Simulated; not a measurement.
# One shape, several levels: doublet HCl−

We compute a comparison of 5 runs (UHF/STO-3G, UHF/def2-TZVPPD, U-revPBE/def2-TZVPPD, UCAM-B3LYP/def2-TZVPPD, RPA@PBE0/def2-TZVPPD) of doublet HCl−. 

The calculation is run with an electronic-structure code.

32 further runs of the same task are left out: 32 set aside as unsound or not needed.

## 1. The structure to begin with

HCl− has 2 atoms, charge -1, and is taken as a doublet. SMILES of the parent species: `Cl`. The coordinates come from a PBE0-D4/def2-TZVP relaxation. That shape belongs to the parent species and isn't relaxed for this state.

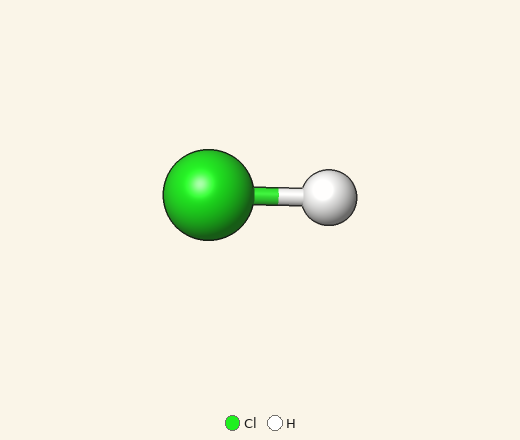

Viewed from a chosen angle; chlorine green, hydrogen white.

## 2. The energy at UHF/STO-3G (run 1)

File job.yaml:

```yaml
crystal:
  periodic: [false, false, false]
  atoms:
    - {symbol: Cl, position_ang: [0.546000, -0.178500, 0.280800]}
    - {symbol: H, position_ang: [-0.546000, 0.178500, -0.280800]}
basis:
  gaussian:
    orbitals: STO-3G
total_charge: -1
hamiltonian:
  xc: hf
accuracy: high
output:
  orbitals: {seedname: orbitals}
magnetization:
  spin_polarized: true
  initial_magnetization: 1
```

Run with:

```
$ dft run job.yaml --threads 1 --pin off --max-ram 3480MiB --events-out events.jsonl --progress --plain --runs-dir runs
```

Output:

```text
Warning: RAYON_NUM_THREADS=1 ignored (pool sized by the plan → 1); use --threads N
Functional definition: HF
  name "HF"
  exchange = exact_x
  correlation = 0
144 factors; integrals over basis functions are off by at most 1.9e-8 eV
mean field evaluation 1: about -12374.0491 eV, gradient 3.0e0 eV
mean field evaluation 2: about -12374.1252 eV, gradient 3.0e0 eV
mean field evaluation 4: about -12374.2212 eV, gradient 6.8e-2 eV
mean field evaluation 8: about -12374.2211 eV, gradient 5.2e-6 eV
mean field -12374.22110850 eV, -454.7442381891 hartree, gradient 1.9e-8 eV, S^2 0.750000; 0 other end points of the search recorded, 0 dependent functions left out
reference -12374.22110850 eV, -454.7442381891 hartree; 10, 9 occupied and 0, 1 virtual orbitals, 144 factors
Total energy: -12374.22110850 eV, -454.7442381891 hartree
```

Wall time 0.04 s (1 thread of Arm Neoverse V2, shared host).

## 3. The energy at UHF/def2-TZVPPD (run 2)

File run.yaml:

```yaml
crystal:
  periodic: [false, false, false]
  atoms:
    - symbol: Cl
      position_ang: [0.546000, -0.178500, 0.280800]
    - symbol: H
      position_ang: [-0.546000, 0.178500, -0.280800]
basis:
  gaussian: {orbitals: def2-TZVPPD.json}
total_charge: -1
magnetization: {spin_polarized: true, initial_magnetization: 1}
hamiltonian: {xc: hf}
accuracy: high
output: {orbitals: {seedname: orbitals}}
```

The basis set def2-TZVPPD is read from a file made from the Basis Set Exchange's data (not shown).

Run with:

```
$ dft run run.yaml --threads 1 --pin off --max-ram 3480MiB --events-out events.jsonl --progress --plain --runs-dir runs
```

Output:

```text
Warning: RAYON_NUM_THREADS=1 ignored (pool sized by the plan → 1); use --threads N
Functional definition: HF
  name "HF"
  exchange = exact_x
  correlation = 0
849 factors; integrals over basis functions are off by at most 3.7e-9 eV
mean field evaluation 1: about -12515.9851 eV, gradient 1.8e1 eV
mean field evaluation 2: about -12515.9922 eV, gradient 1.8e1 eV
mean field evaluation 4: about -12518.1018 eV, gradient 1.4e0 eV
mean field evaluation 8: about -12518.1765 eV, gradient 1.8e-1 eV
mean field evaluation 16: about -12518.1820 eV, gradient 1.4e-6 eV
mean field evaluation 32: about -12517.5534 eV, gradient 4.6e0 eV
mean field evaluation 64: about -12517.5689 eV, gradient 1.6e0 eV
mean field -12518.18196316 eV, -460.0347020176 hartree, gradient 3.5e-8 eV, S^2 0.750828; 2 other end points of the search recorded, 0 dependent functions left out
reference -12518.18196316 eV, -460.0347020176 hartree; 10, 9 occupied and 58, 59 virtual orbitals, 849 factors
Total energy: -12518.18196316 eV, -460.0347020176 hartree
```

It took 0.99 s on 1 thread of Arm Neoverse V2, shared host; peak memory 0.1 GiB.

## 4. The energy at U-revPBE/def2-TZVPPD (run 3)

File run.yaml:

```yaml
crystal:
  periodic: [false, false, false]
  atoms:
    - {symbol: Cl, position_ang: [0.546000, -0.178500, 0.280800]}
    - {symbol: H, position_ang: [-0.546000, 0.178500, -0.280800]}
basis:
  gaussian:
    orbitals: def2-TZVPPD.json
output: {orbitals: {seedname: orbitals}}
hamiltonian:
  xc: {name: revPBE}
total_charge: -1
accuracy: high
magnetization:
  spin_polarized: true
  initial_magnetization: 1
```

The basis set def2-TZVPPD is read from a file made from the Basis Set Exchange's data (not shown).

Run with:

```
$ dft run run.yaml --threads 1 --pin off --max-ram 3480MiB --events-out events.jsonl --progress --plain --runs-dir runs
```

Output (excerpt; [...] marks lines left out):

```text
Warning: RAYON_NUM_THREADS=1 ignored (pool sized by the plan → 1); use --threads N
Functional definition: revPBE
  name "revPBE"
[...]
849 factors; integrals over basis functions are off by at most 3.7e-9 eV
[...]
mean field -12536.03516569 eV, -460.6907951094 hartree, gradient 9.6e-8 eV, S^2 0.750222; 9 other end points of the search recorded, 0 dependent functions left out
reference -12536.03516865 eV, -460.6907952181 hartree; 10, 9 occupied and 58, 59 virtual orbitals, 849 factors
Total energy: -12536.03516865 eV, -460.6907952181 hartree
```

It took 15 s on 1 thread of Arm Neoverse V2, shared host; peak memory 0.14 GiB.

Run 4 isn't shown in full; the table further down has it.

## 5. The energy at RPA@PBE0/def2-TZVPPD (run 5)

Changes to run.yaml since step 4:

```diff
@@ -8,7 +8,3 @@
     orbitals: def2-TZVPPD.json
-output: {orbitals: {seedname: orbitals}}
-hamiltonian:
-  xc: {name: revPBE}
 total_charge: -1
-accuracy: high
 magnetization:
@@ -16 +12,7 @@
   initial_magnetization: 1
+hamiltonian:
+  xc: pbe0
+correlation:
+  method: rpa
+  frozen_orbitals: {Cl: 5, H: 0}
+accuracy: high
```

The basis set def2-TZVPPD is read from a file made from the Basis Set Exchange's data (not shown).

Run with:

```
$ dft run run.yaml --threads 1 --pin off --max-ram 3480MiB --events-out events.jsonl --progress --plain --runs-dir runs
```

Output (excerpt; [...] marks lines left out):

```text
Warning: RAYON_NUM_THREADS=1 ignored (pool sized by the plan → 1); use --threads N
Functional definition: PBE0
  name "PBE0"
[...]
849 factors; integrals over basis functions are off by at most 3.7e-9 eV
[...]
mean field -12534.06852972 eV, -460.6185225705 hartree, gradient 2.0e-8 eV, S^2 0.750298; 7 other end points of the search recorded, 0 dependent functions left out
5 core orbitals not correlated: weight in the atoms' cores, before any rotation towards them, 1.000 or more for the frozen orbitals, at most 0.000 for the correlated occupied ones
reference -12517.98617089 eV, -460.0275067844 hartree; 5, 4 occupied and 58, 59 virtual orbitals, 849 factors
Total energy: -12527.05935335 eV, -460.3609400899 hartree
```

It took 12 s on 1 thread of Arm Neoverse V2, shared host; peak memory 0.18 GiB.

## 6. The series

| run | level | frozen core orbitals | energy (Eh) | HOMO energy (eV) | LUMO energy (eV) | ⟨S²⟩ | wall time |
| --- | --- | --- | --- | --- | --- | --- | --- |
| 1 | UHF/STO-3G | – | -454.744238 | 10.44 | 27.21 | 0.750 | 0.04 s |
| 2 | UHF/def2-TZVPPD | – | -460.034702 | 1.63 | 6.05 | 0.751 | 0.99 s |
| 3 | U-revPBE/def2-TZVPPD | – | -460.690795 | 3.33 | 3.91 | 0.750 | 15 s |
| 4 | UCAM-B3LYP/def2-TZVPPD | – | -460.784317 | 2.13 | 5.22 | 0.750 | 9.3 s |
| 5 | RPA@PBE0/def2-TZVPPD | 5 | -460.360940 | – | – | 0.750 | 12 s |

## 7. Summary of results

| quantity | value |
| --- | --- |
| run 5: total energy | -460.36094 Eh |
| run 5: RPA correlation energy (valence) | -333.4 mEh |
| run 5: ⟨S²⟩ of the reference determinant | 0.750 |

In words: Totals of different functionals can't be ranked against each other. In runs 1, 2, 3, 4 the HOMO lies above zero, so the outermost electron may be held by the basis alone. In run 1 the basis is minimal, so the values are rough. All runs together took 37 s, the longest 15 s.
